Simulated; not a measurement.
# AlIn3As4: a trial structure relaxed, part 2 of 3

Where does this trial cell of AlIn3As4 go when cell and atoms are let free?

DFT PBE, scalar-relativistic, plane waves, PAW. Earlier steps stand in the parts before.

### Step 3. Coarse relaxation

The input, input.yaml:

```yaml
crystal:
  lattice:
    - [4.04806413, 0.0, 0.0]
    - [0.0, 4.04806413, 0.0]
    - [0.0, 0.0, 11.4496544]
  atoms:
    - { symbol: Al, position: [0.5, 0.5, 0.0] }
    - { symbol: In, position: [0.0, 0.0, 0.75] }
    - { symbol: In, position: [0.0, 0.0, 0.25] }
    - { symbol: In, position: [0.5, 0.5, 0.5] }
    - { symbol: As, position: [0.5, 0.0, 0.125] }
    - { symbol: As, position: [0.0, 0.5, 0.375] }
    - { symbol: As, position: [0.5, 0.0, 0.625] }
    - { symbol: As, position: [0.0, 0.5, 0.875] }
basis:
  ecutwfc: 420
kpoints:
  mp_grid: { grid: [4, 4, 2] }
hamiltonian:
  xc: pbe
scf:
  occupations: { method: gaussian, width: 0.1 }
  lower_state_search: "off"
output:
  forces: true
  stress: true
  eigenvalues: true
relax:
  adjacent_minimum: "off"
  f_tol: 0.04
  max_steps: 70
  cell: { stress_tol: 0.4 }
```

Started as:

```bash
> dft run input.yaml --threads 1 --pin off --max-ram 2560MiB --backend cpu --events-out ev --progress --plain --runs-dir out
```

The log of the run:

```text
Warning: RAYON_NUM_THREADS=1 ignored (pool sized by the plan → 1); use --threads N
Engine: dft, x86_64-unknown-linux-gnu
Pseudopotentials: kind: paw
Pseudopotential: Al, paw, valence charge 3, recommended cutoff 420 eV (normal), Al.paw
Pseudopotential: In, paw, valence charge 13, recommended cutoff 420 eV (normal), In.paw
Pseudopotential: As, paw, valence charge 15, recommended cutoff 420 eV (normal), As.paw
Functional definition: PBE
  parameter kappa = 0.804
  parameter beta = 0.06672455060314922
  exchange = pbe_x(kappa = kappa, mu = beta*pi^2/3)
  correlation = pbe_c(beta = beta)
Crystal: 8 atoms, lattice volume = 187.623 Å³
Basis set: ecut = 420 eV, 3679 PW (Γ), exchange–correlation on 60×60×160 points (8 copies of the dense FFT grid, shifted against one another)
Bands: 62, of which v1, the nominal top of the filled ones, is band 51 counted from 1 (50 counted from 0)
Symmetry: 8 space group operations
Space group: P-4m2 (ITA 115), of the structure as read, at distance tolerance 5.7e-5 Å
k-points: 12 of 32
Non-local potential: Al, projectors of the file, l = 0: 2, l = 1: 2, l = 2: 1
Non-local potential: In, projectors of the file, l = 0: 2, l = 1: 2, l = 2: 2, l = 3: 2
Non-local potential: As, projectors of the file, l = 0: 2, l = 1: 2, l = 2: 3, l = 3: 1
PAW form: soft (Blöchl's): semilocal exchange-correlation on the pseudo side does not see the compensation charge
PAW one-centre angular grid: Al, 110 points (default); XC on 64 Gauss nodes
PAW one-centre angular grid: In, 590 points (default); XC on 64 Gauss nodes
PAW one-centre angular grid: As, 590 points (default); XC on 64 Gauss nodes
Initial density: superposition of atomic densities (neutral atoms: chi_scale 0, normalization atom), corrected by the library's trained network
Initial wavefunctions: pseudopotential atomic-orbital guess
Functional: x = pbe(κ = 0.804, μ = 0.2195149727645171), c = pbe(β = 0.06672455060314922)
SCF iter   1: F=—  HF=-36756.040279 eV  |F-HF|=—  |Δ(HF+E_count)|=         —  Δρ=1.33e-3  dr2=5.48e-3  ethr=1.77e-3  ⟨swp⟩=7.8  Hψ=3152  notcnv=0  defer=1
preconditioner: auto → Resta (q_TF=auto, 2.465 Å⁻¹)  ε∞=3.4  [insulator: Δε(μ)=0.904 eV  Ē_g=13.782 eV  σ=0.100 eV  W_gap=1.00  n_scr=56 (ndim 8)  ℏωp=21.3 eV  f_vac=0.039  D(μ)=0.00/eV (n_scr^D=0)  ε∞_Penn≈3.4]
SCF iter   2: F=—  HF=-36756.037814 eV  |F-HF|=—  |Δ(HF+E_count)|=   2.46e-3  Δρ=6.35e-4  dr2=1.11e-3  ethr=5.37e-6  ⟨swp⟩=1.9  Hψ=953  notcnv=0  defer=1
SCF iter   3: F=—  HF=-36756.037700 eV  |F-HF|=—  |Δ(HF+E_count)|=   1.13e-4  Δρ=1.57e-4  dr2=6.28e-5  ethr=1.09e-6  ⟨swp⟩=2.0  Hψ=868  notcnv=0  defer=1
SCF iter   4: F=—  HF=-36756.037751 eV  |F-HF|=—  |Δ(HF+E_count)|=   5.12e-5  Δρ=7.18e-5  dr2=1.94e-5  ethr=6.16e-8  ⟨swp⟩=2.0  Hψ=1292  notcnv=0  defer=1
SCF iter   5: F=—  HF=-36756.037750 eV  |F-HF|=—  |Δ(HF+E_count)|=   1.80e-6  Δρ=2.51e-5  dr2=1.78e-6  ethr=1.91e-8  ⟨swp⟩=2.0  Hψ=1292  notcnv=0  defer=1
SCF iter   6: F=—  HF=-36756.037751 eV  |F-HF|=—  |Δ(HF+E_count)|=   1.84e-6  Δρ=6.91e-6  dr2=1.24e-7  ethr=1.74e-9  ⟨swp⟩=2.0  Hψ=871  notcnv=0  defer=1
SCF iter   7: F=-36756.037752 eV  HF=-36756.037752 eV  |F-HF|=9.42e-9  |Δ(HF+E_count)|=   1.71e-7  Δρ=2.24e-6  dr2=2.05e-8  ethr=9.80e-11  ⟨swp⟩=8.9  Hψ=3065  notcnv=0
SCF 1 converged in 7 iterations: F = -36756.037752 eV  dr2 = 2.05e-8
relax step   1: F+E_penalty+E_count = -36756.03775150 eV  Δ(F+E_penalty+E_count) = +0.000e0 eV  max|allowed force component| = 1.881e0 eV/Å  Δτ_max = 0.0000 Å  P = +14.704 GPa  Ω = 187.623 Å³  (7 SCF iters, dr2 threshold 1.00e-7 eV, accepted)
Crystal: 8 atoms, lattice volume = 215.171 Å³
Basis set: ecut = 420 eV, 4183 PW (Γ), exchange–correlation on 60×60×160 points (8 copies of the dense FFT grid, shifted against one another)
Initial density: handed on by an earlier stage of this run
Initial wavefunctions: those handed on with the density
iter 1 solved again at ethr=1.53e-4 eV; its pass at ethr=3.10e-3 eV (dr2=1.56e-1 eV) is discarded
SCF iter   1: F=—  HF=-36757.667133 eV  |F-HF|=—  |Δ(HF+E_count)|=         —  Δρ=8.36e-3  dr2=1.57e-1  ethr=1.53e-4  ⟨swp⟩=2.0  Hψ=4275  notcnv=0
preconditioner: auto → LDOS  [insulator: Δε(μ)=0.138 eV  Ē_g=13.158 eV  σ=0.100 eV  W_gap=0.66  n_scr=56 (ndim 8)  ℏωp=19.9 eV  f_vac=0.106  D(μ)=0.61/eV (n_scr^D=2)  ε∞_Penn≈3.3  β→1.0]
SCF iter   2: F=—  HF=-36757.676638 eV  |F-HF|=—  |Δ(HF+E_count)|=   9.51e-3  Δρ=3.30e-3  dr2=5.30e-2  ethr=1.53e-4  ⟨swp⟩=4.0  Hψ=1523  notcnv=0
SCF iter   3: F=—  HF=-36757.661837 eV  |F-HF|=—  |Δ(HF+E_count)|=   1.48e-2  Δρ=1.14e-3  dr2=1.01e-2  ethr=5.19e-5  ⟨swp⟩=2.3  Hψ=1507  notcnv=0  defer=11
SCF iter   4: F=—  HF=-36757.659287 eV  |F-HF|=—  |Δ(HF+E_count)|=   2.55e-3  Δρ=3.03e-4  dr2=3.80e-4  ethr=9.93e-6  ⟨swp⟩=2.1  Hψ=1230  notcnv=0  defer=11
SCF iter   5: F=—  HF=-36757.659263 eV  |F-HF|=—  |Δ(HF+E_count)|=   2.40e-5  Δρ=7.04e-5  dr2=3.61e-5  ethr=3.72e-7  ⟨swp⟩=2.0  Hψ=1340  notcnv=0  defer=11
SCF iter   6: F=—  HF=-36757.659261 eV  |F-HF|=—  |Δ(HF+E_count)|=   2.21e-6  Δρ=2.34e-5  dr2=1.58e-6  ethr=3.54e-8  ⟨swp⟩=2.0  Hψ=1327  notcnv=0  defer=11
SCF iter   7: F=-36757.659262 eV  HF=-36757.659262 eV  |F-HF|=8.59e-8  |Δ(HF+E_count)|=   5.24e-7  Δρ=5.14e-6  dr2=5.92e-8  ethr=7.84e-10  ⟨swp⟩=9.0  Hψ=3525  notcnv=0
SCF 2 converged in 7 iterations: F = -36757.659262 eV  dr2 = 5.92e-8
relax step   2: F+E_penalty+E_count = -36757.65926184 eV  Δ(F+E_penalty+E_count) = -1.622e0 eV  max|allowed force component| = 1.662e-1 eV/Å  Δτ_max = 0.1593 Å  P = +2.197 GPa  Ω = 215.171 Å³  energy of the carried Pulay correction = -6.627e-3 eV  (7 SCF iters, dr2 threshold 8.00e-7 eV, accepted)
Crystal: 8 atoms, lattice volume = 221.002 Å³
Basis set: ecut = 420 eV, 4345 PW (Γ), exchange–correlation on 60×60×160 points (8 copies of the dense FFT grid, shifted against one another)
iter 1 solved again at ethr=7.49e-6 eV; its pass at ethr=3.10e-3 eV (dr2=7.64e-3 eV) is discarded
SCF iter   1: F=—  HF=-36757.722407 eV  |F-HF|=—  |Δ(HF+E_count)|=         —  Δρ=2.11e-3  dr2=7.63e-3  ethr=7.49e-6  ⟨swp⟩=1.3  Hψ=3940  notcnv=0
preconditioner: auto → LDOS  [insulator: Δε(μ)=0.975 eV  Ē_g=13.031 eV  σ=0.100 eV  W_gap=0.67  n_scr=56 (ndim 8)  ℏωp=19.7 eV  f_vac=0.085  D(μ)=1.00/eV (n_scr^D=2)  ε∞_Penn≈3.3  β→1.0]
SCF iter   2: F=—  HF=-36757.722187 eV  |F-HF|=—  |Δ(HF+E_count)|=   2.20e-4  Δρ=8.31e-4  dr2=2.13e-3  ethr=7.48e-6  ⟨swp⟩=2.0  Hψ=1117  notcnv=0
SCF iter   3: F=—  HF=-36757.721476 eV  |F-HF|=—  |Δ(HF+E_count)|=   7.11e-4  Δρ=2.93e-4  dr2=3.24e-4  ethr=2.08e-6  ⟨swp⟩=2.0  Hψ=1357  notcnv=0
SCF iter   4: F=—  HF=-36757.721434 eV  |F-HF|=—  |Δ(HF+E_count)|=   4.24e-5  Δρ=7.14e-5  dr2=1.60e-5  ethr=3.17e-7  ⟨swp⟩=2.0  Hψ=1357  notcnv=0
SCF iter   5: F=—  HF=-36757.721429 eV  |F-HF|=—  |Δ(HF+E_count)|=   4.23e-6  Δρ=1.46e-5  dr2=1.75e-6  ethr=1.57e-8  ⟨swp⟩=2.0  Hψ=1117  notcnv=0
SCF iter   6: F=-36757.721429 eV  HF=-36757.721429 eV  |F-HF|=2.63e-8  |Δ(HF+E_count)|=   3.00e-7  Δρ=3.46e-6  dr2=3.17e-8  ethr=7.84e-10  ⟨swp⟩=7.9  Hψ=3502  notcnv=0
SCF 3 converged in 6 iterations: F = -36757.721429 eV  dr2 = 3.17e-8
relax step   3: F+E_penalty+E_count = -36757.72142897 eV  Δ(F+E_penalty+E_count) = -6.217e-2 eV  max|allowed force component| = 5.257e-2 eV/Å  Δτ_max = 0.0310 Å  P = +0.672 GPa  Ω = 221.002 Å³  energy of the carried Pulay correction = -7.915e-3 eV  (6 SCF iters, dr2 threshold 8.00e-7 eV, accepted)
Crystal: 8 atoms, lattice volume = 224.266 Å³
Basis set: ecut = 420 eV, 4353 PW (Γ), exchange–correlation on 60×60×160 points (8 copies of the dense FFT grid, shifted against one another)
iter 1 solved again at ethr=1.51e-6 eV; its pass at ethr=3.10e-3 eV (dr2=1.55e-3 eV) is discarded
SCF iter   1: F=—  HF=-36757.727421 eV  |F-HF|=—  |Δ(HF+E_count)|=         —  Δρ=7.51e-4  dr2=1.41e-3  ethr=1.51e-6  ⟨swp⟩=3.0  Hψ=4062  notcnv=0
preconditioner: auto → LDOS  [insulator: Δε(μ)=0.940 eV  Ē_g=12.967 eV  σ=0.100 eV  W_gap=0.57  n_scr=56 (ndim 8)  ℏωp=19.5 eV  f_vac=0.085  D(μ)=0.92/eV (n_scr^D=2)  ε∞_Penn≈3.3  β→1.0]
SCF iter   2: F=—  HF=-36757.727422 eV  |F-HF|=—  |Δ(HF+E_count)|=   1.62e-6  Δρ=2.93e-4  dr2=3.44e-4  ethr=1.38e-6  ⟨swp⟩=2.0  Hψ=1113  notcnv=0
SCF iter   3: F=—  HF=-36757.727417 eV  |F-HF|=—  |Δ(HF+E_count)|=   5.00e-6  Δρ=1.01e-4  dr2=5.51e-5  ethr=3.37e-7  ⟨swp⟩=2.0  Hψ=1357  notcnv=0
SCF iter   4: F=—  HF=-36757.727390 eV  |F-HF|=—  |Δ(HF+E_count)|=   2.74e-5  Δρ=2.58e-5  dr2=2.55e-6  ethr=5.40e-8  ⟨swp⟩=2.0  Hψ=1357  notcnv=0
SCF iter   5: F=-36757.727389 eV  HF=-36757.727389 eV  |F-HF|=3.02e-7  |Δ(HF+E_count)|=   6.50e-7  Δρ=6.54e-6  dr2=3.96e-7  ethr=7.84e-10  ⟨swp⟩=7.4  Hψ=3526  notcnv=0
SCF 4 converged in 5 iterations: F = -36757.727389 eV  dr2 = 3.96e-7
relax step   4: F+E_penalty+E_count = -36757.72738890 eV  Δ(F+E_penalty+E_count) = -5.960e-3 eV  max|allowed force component| = 1.096e-2 eV/Å  Δτ_max = 0.0087 Å  P = -0.083 GPa  Ω = 224.266 Å³  energy of the carried Pulay correction = -8.621e-3 eV  (5 SCF iters, dr2 threshold 8.00e-7 eV, accepted)
Basis set: ecut = 420 eV, 4353 PW (Γ), exchange–correlation on 60×60×162 points (8 copies of the dense FFT grid, shifted against one another)
Initial wavefunctions: pseudopotential atomic-orbital guess (no wavefunctions were taken with the density)
iter 1 solved again at ethr=4.06e-7 eV; its pass at ethr=3.10e-3 eV (dr2=4.14e-4 eV) is discarded
SCF iter   1: F=—  HF=-36757.737724 eV  |F-HF|=—  |Δ(HF+E_count)|=         —  Δρ=2.14e-4  dr2=1.53e-5  ethr=4.06e-7  ⟨swp⟩=2.8  Hψ=4416  notcnv=0
preconditioner: auto → LDOS  [insulator: Δε(μ)=0.945 eV  Ē_g=12.966 eV  σ=0.100 eV  W_gap=0.57  n_scr=56 (ndim 8)  ℏωp=19.5 eV  f_vac=0.082  D(μ)=0.93/eV (n_scr^D=2)  ε∞_Penn≈3.3  β→1.0]
SCF iter   2: F=—  HF=-36757.738179 eV  |F-HF|=—  |Δ(HF+E_count)|=   4.55e-4  Δρ=6.75e-5  dr2=7.67e-6  ethr=1.50e-8  ⟨swp⟩=2.0  Hψ=1357  notcnv=0
SCF iter   3: F=—  HF=-36757.738208 eV  |F-HF|=—  |Δ(HF+E_count)|=   2.87e-5  Δρ=1.83e-5  dr2=7.44e-7  ethr=7.52e-9  ⟨swp⟩=2.0  Hψ=1357  notcnv=0
SCF iter   4: F=—  HF=-36757.738208 eV  |F-HF|=—  |Δ(HF+E_count)|=   2.78e-7  Δρ=3.71e-6  dr2=3.08e-8  ethr=7.30e-10  ⟨swp⟩=2.0  Hψ=1237  notcnv=0
SCF iter   5: F=-36757.738208 eV  HF=-36757.738208 eV  |F-HF|=1.08e-9  |Δ(HF+E_count)|=   1.65e-8  Δρ=7.55e-7  dr2=3.07e-9  ethr=5.02e-12  ⟨swp⟩=6.6  Hψ=2809  notcnv=0
SCF 5 converged in 5 iterations: F = -36757.738208 eV  dr2 = 3.07e-9
relax step   5: F+E_penalty+E_count = -36757.73820802 eV  Δ(F+E_penalty+E_count) = -1.082e-2 eV  max|allowed force component| = 1.082e-2 eV/Å  Δτ_max = 0.0000 Å  P = -0.048 GPa  Ω = 224.266 Å³  stress off target by 5.57e-2 GPa  SCF on the basis re-selected at this cell (its energy is not comparable with the rows above)  (5 SCF iters)
basis re-selected at this cell: Δ(F+E_penalty+E_count) = -1.082e-2 eV, ΔP = +0.035 GPa vs the last step (what re-selecting the basis moved, of the pressure what is left beyond the Pulay correction that the steps carried, after the strain that the cell walked since its last selection, with what the two solves' SCF thresholds leave and, on support functions, any second-order correction that the steps lacked; it is no measure of the basis error at this ecutwfc). The dense FFT grid was sized anew with the basis: this SCF ran on 30×30×81 points, the steps before it on 30×30×80, so part of this shift can come from that change (see relax.cell in the input reference). This SCF's stress stands 5.57e-2 GPa from its target on what of the cell is left free (relax.cell.stress_tol is 4.00e-1 GPa) and its largest allowed force component is 1.08e-2 eV/Å (relax.f_tol is 4.00e-2 eV/Å): within both
SCF converged after 5 iterations
Free energy (F): -36757.738208 eV
Harris-Foulkes:  -36757.738208 eV  (|F-HF|=1.08e-9)
Internal energy: -36757.733558 eV  (E = F + TS)
E sigma→0 (E₀):  -36757.735883 eV
Entropy (-TS):   -0.004650 eV (-0.581 meV/atom)
Fermi energy:    6.830645 eV
--- Per-component energies (eV) ---
  E_band       = -1269.631568
  E_kinetic    = 1161.745491
  E_local      = -12474.133590  (includes V_loc(G=0)·N_el)
  E_nonlocal   = -1570.265867
  E_hartree    = 6121.527880
  E_xc         = -1000.043428
  E_vxc        = -640.726548  (∫ρ·V_xc dr)
  E_paw        = -20275.066722  (= ΣΔE_a)
  E_vpaw       = 10.691590  (= ΣTr[D̂ρ^β])
  E_aug_tail   = 0.000110  (compensation charges beyond the density's cutoff)
  E_ewald      = -8721.497431
  E_smearing   = -0.004650  (= −TS)
  E_closure    = -0.000000  (closes the sum)
  Σ components = -36757.738208   (vs F -36757.738208, Δ=0.00e0)
--- Forces (eV/Å), atoms counted from 1 ---
  atom   1  Al     0.00000000    -0.00000000     0.00000000
  atom   2  In     0.00000000    -0.00000000     0.01082027
  atom   3  In     0.00000000    -0.00000000    -0.01082027
  atom   4  In     0.00000000    -0.00000000     0.00000000
  atom   5  As    -0.00000000     0.00000000     0.00666397
  atom   6  As    -0.00000000     0.00000000     0.00081137
  atom   7  As    -0.00000000     0.00000000    -0.00081137
  atom   8  As    -0.00000000     0.00000000    -0.00666397
  max |Σ_I F_I| component: 1.96e-16 eV/Å
--- Stress (GPa, compression-positive) ---
       -0.044308       0.000000       0.000000
        0.000000      -0.044308      -0.000000
        0.000000      -0.000000      -0.055666
  P = ⅓ Tr σ = -0.0481 GPa (-0.481 kbar)
--- Band table (eV; the first three rows and the last of 12) ---
  k-point 0: bands = ["-28.0019", "-28.0019", "-28.0016", "-28.0016", "-27.9984", "-27.9984", "-27.9936", "-27.9935", "-27.9869", "-27.9867", "-27.9717", "-27.9717", "-27.9699", "-27.9698", "-27.9555", "-27.9555", "-27.9555", "-27.9549", "-27.9519", "-27.9518", "-7.5315", "-7.4831", "-7.4295", "-7.3939", "-7.3939", "-7.3705", "-7.3705", "-7.3469", "-7.3469", "-7.3249", "-7.3136", "-7.3060", "-7.2973", "-7.2911", "-7.2855", "-4.7165", "-4.0068", "-3.9486", "-2.9180", "1.3203", "3.0730", "3.4963", "4.4867", "4.4867", "5.3720", "5.3720", "5.6372", "5.6372", "6.6999", "6.7431", "6.8179", "6.8179", "8.3538", "8.6616", "9.0945", "9.2730", "9.5979", "9.8350", "10.7620", "10.7652", "10.7652", "12.8995"]
  k-point 1: bands = ["-28.0019", "-28.0019", "-28.0016", "-28.0016", "-27.9984", "-27.9984", "-27.9936", "-27.9935", "-27.9869", "-27.9867", "-27.9717", "-27.9717", "-27.9699", "-27.9698", "-27.9555", "-27.9555", "-27.9555", "-27.9549", "-27.9519", "-27.9518", "-7.5326", "-7.4802", "-7.4316", "-7.3941", "-7.3941", "-7.3700", "-7.3700", "-7.3472", "-7.3472", "-7.3244", "-7.3147", "-7.3053", "-7.2973", "-7.2911", "-7.2855", "-4.5779", "-4.4533", "-3.3008", "-3.2837", "1.7560", "2.0955", "4.5497", "4.5497", "4.7131", "5.0501", "5.0501", "5.1673", "6.2219", "6.2219", "6.4440", "6.4440", "8.0495", "8.5586", "8.6800", "8.7833", "9.0315", "9.5094", "10.0388", "10.1915", "11.4141", "11.4141", "11.5402"]
  k-point 2: bands = ["-28.0020", "-28.0019", "-28.0017", "-28.0017", "-27.9983", "-27.9983", "-27.9934", "-27.9933", "-27.9869", "-27.9868", "-27.9717", "-27.9717", "-27.9698", "-27.9696", "-27.9557", "-27.9556", "-27.9553", "-27.9550", "-27.9518", "-27.9516", "-7.5195", "-7.4817", "-7.4315", "-7.4141", "-7.3874", "-7.3829", "-7.3714", "-7.3654", "-7.3538", "-7.3129", "-7.3050", "-7.3012", "-7.3006", "-7.2954", "-7.2924", "-4.3527", "-3.7432", "-3.6998", "-2.9469", "1.4507", "2.1576", "2.4200", "3.7281", "4.0858", "4.7930", "5.3988", "5.5279", "5.5769", "5.8246", "5.8303", "6.6043", "8.6365", "8.6522", "8.9490", "9.0811", "10.5750", "10.8392", "10.9817", "11.1301", "11.1670", "11.8090", "11.9733"]
  k-point 11: bands = ["-28.0022", "-28.0020", "-28.0018", "-28.0017", "-27.9981", "-27.9981", "-27.9929", "-27.9929", "-27.9870", "-27.9870", "-27.9722", "-27.9713", "-27.9693", "-27.9693", "-27.9564", "-27.9554", "-27.9554", "-27.9551", "-27.9513", "-27.9513", "-7.5492", "-7.5492", "-7.4488", "-7.4488", "-7.3539", "-7.3539", "-7.3385", "-7.3369", "-7.3323", "-7.3271", "-7.3234", "-7.3170", "-7.2934", "-7.2866", "-7.2857", "-3.0595", "-3.0595", "-2.8008", "-2.8008", "1.2922", "1.3247", "1.3818", "1.4264", "4.1957", "4.2722", "4.3761", "4.3761", "4.4164", "4.4736", "4.4736", "4.5231", "9.3097", "9.3097", "9.3736", "9.4110", "9.4110", "9.6419", "9.7890", "10.4146", "14.0101", "14.0101", "14.2955"]
--- Relaxed structure (4 steps of the walk, 4 accepted, 1 SCFs on fresh bases) ---
  F+E_penalty+E_count = -36757.73820802 eV   max|allowed force component| = 1.082e-2 eV/Å   (the final SCF, on the basis selected at the relaxed cell)
  cell:  # Å, volume = 224.2659 Å³
    - [4.31304581879468, -5.447352493163365e-34, 8.171028739745047e-33]
    - [-5.447352493163365e-34, 4.31304581879468, 0.0]
    - [2.3111159348789348e-32, 0.0, 12.055772349909168]
  atoms:
    - { symbol: Al, position: [0.5, 0.5, -1.8938600845201133e-20] }
    - { symbol: In, position: [2.1468925874075528e-33, 1.3177747429038154e-82, 0.7596830965612063] }
    - { symbol: In, position: [-1.367826302226415e-34, 3.2944368572595385e-83, 0.24031690343879378] }
    - { symbol: In, position: [0.5, 0.5, 0.5] }
    - { symbol: As, position: [0.5, -7.375129829339321e-68, 0.10897593466291433] }
    - { symbol: As, position: [-2.134998445649061e-33, 0.5, 0.37014964580318777] }
    - { symbol: As, position: [0.5, -4.262618301577795e-67, 0.6298503541968121] }
    - { symbol: As, position: [7.195955763886816e-34, 0.5, 0.8910240653370856] }
```

Wall time 53 s (1 thread of Intel Xeon at 2.70GHz, shared host); peak memory 0.52 GiB.

Step by step:

```csv
step,E - E(step 1) (eV/cell),largest force component (eV/Å),pressure (GPa),volume (Å³)
1,0.0000,1.8815,14.70,187.62
2,-1.6215,0.1661,2.20,215.17
3,-1.6837,0.0526,0.67,221.00
4,-1.6896,0.0110,-0.08,224.27
5,-1.7005,0.0108,-0.05,224.27
```

Step 1 is the start. Step 5 repeats the geometry before it on a plane-wave basis chosen anew for that cell, so its energy need not be comparable with the rows above.

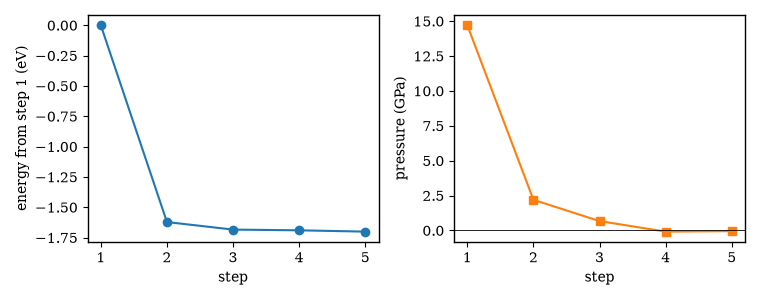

Energy and pressure along the relaxation.

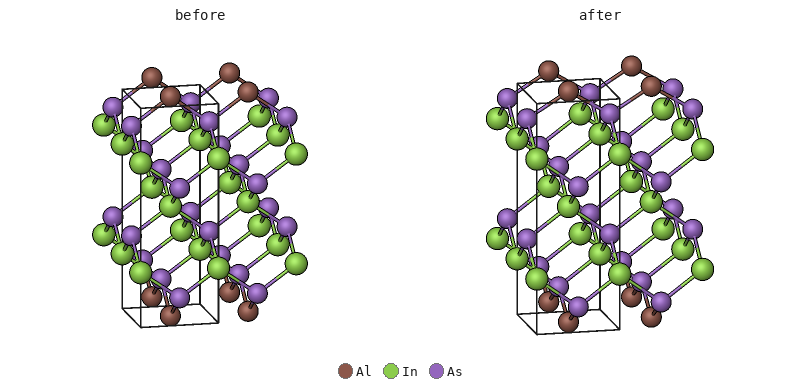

The structure before (left) and after (right) the relaxation, drawn at the same scale.

|  | before | after | change |
| --- | --- | --- | --- |
| a (Å) | 4.048 | 4.313 | +6.5 % |
| b (Å) | 4.048 | 4.313 | +6.5 % |
| c (Å) | 11.450 | 12.056 | +5.3 % |
| volume (Å³/atom) | 23.45 | 28.03 | +19.5 % |
| shortest distance (Å) | 2.479 | 2.525 | +1.9 % |
| space group (0.01 Å) | P-4m2 | P-4m2 | same |

Forces and stress were held to the start's 8 operations: a distortion of lower symmetry was not tested.

(Part 2 of 3 ends here.)
